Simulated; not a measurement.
## LaOF: single-point calculation

- system: LaOF (slab, 6 atoms in the cell)
- method: DFT, PBE, dispersion d3bj, plane waves, norm-conserving potentials, spin-orbit coupling

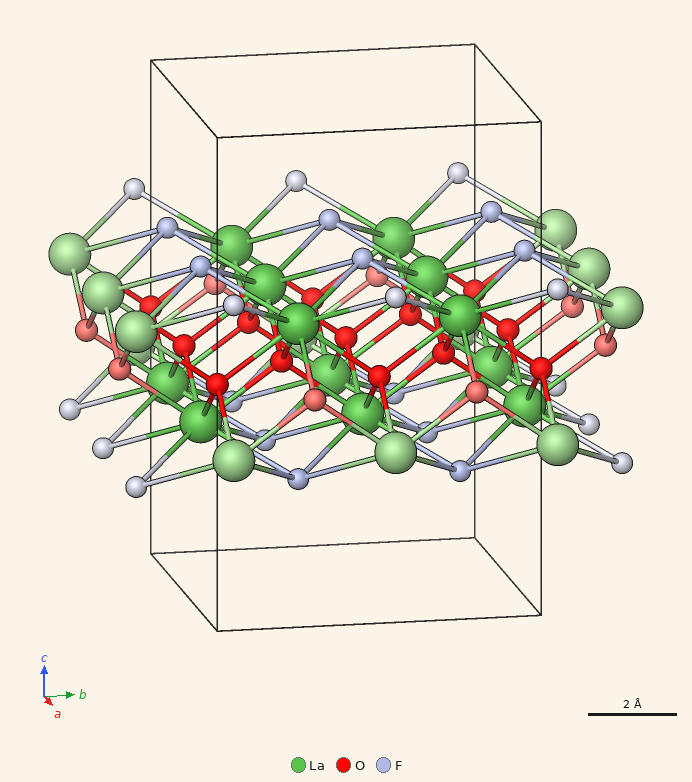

*The structure (ball-and-stick view of the 2 × 2 repeat of the cell, with the vacuum cut short, seen slightly off an axis; neighbours outside the cell are drawn fainter).*

The input:
```yaml
crystal:
  lattice:
    - [3.7909944055, 0.0, 0.0]
    - [0.0, 3.7909944055, 0.0]
    - [0.0, 0.0, 34.0]
  atoms:
    - { symbol: La, position: [0.0, 0.5, 0.5394354179] }
    - { symbol: La, position: [0.5, 0.0, 0.4605645821] }
    - { symbol: O, position: [0.0, 0.0, 0.5] }
    - { symbol: O, position: [0.5, 0.5, 0.5] }
    - { symbol: F, position: [0.5, 0.0, 0.568454808] }
    - { symbol: F, position: [0.0, 0.5, 0.431545192] }
  periodic: [true, true, false]
basis:
  ecutwfc: 420
kpoints:
  mp_grid: { grid: [6, 6, 1] }
hamiltonian:
  xc: pbe
  dispersion: d3bj
  pseudopotentials: { kind: nc }
scf:
  occupations: { method: gaussian, width: 0.02 }
  max_iter: 100
output:
  forces: true
  eigenvalues: true
  stress: true
efield:
  axis: 3
  amplitude: 0.35
magnetization:
  spin_polarized: true
  spin_orbit: true
```

Run as:
```bash
dft run input.yaml --threads 2 --pin off --max-ram 5632MiB --backend cpu --events-out ev --progress --plain --runs-dir out
```

The program's output:
```
Error: 2 input errors — fix all and re-run
  1. inconsistent input (magnetization.spin_orbit, magnetization.noncollinear): true requires noncollinear: true — spin–orbit coupling acts on 2-spinor wavefunctions; set both flags
  2. inconsistent input (magnetization.spin_orbit, hamiltonian.pseudopotentials.kind): true requires a fully-relativistic hamiltonian.pseudopotentials.kind (nc_fr or paw_fr), or kind: all_electron without datasets and paw, which then solves Dirac's equation on LAPW. paw_fr resolves this project's PAW files (source: dft) by j as it reads them
```

Outcome:

| quantity | value |
| --- | --- |
| outcome | refused by the program |
| hardware | 2 threads of Arm Neoverse V2, 24 GiB of memory available, shared host |

Diagnosis:

This input holds a deliberate fault: spin-orbit coupling on scalar files (`magnetization` and `hamiltonian.pseudopotentials`). The program refused the input: “2 input errors — fix all and re-run 1. inconsistent input (magnetization.spin_orbit, magnetization.noncollinear): true requires noncollinear: true — spin–orbit coupling acts on 2-spinor wavefunctions; set both flags 2 …”

Cost: the run behind this (6 atoms in its input) lasted 0.03 s of wall time on 2 threads of Arm Neoverse V2. The machine was shared, and the program was a development build.
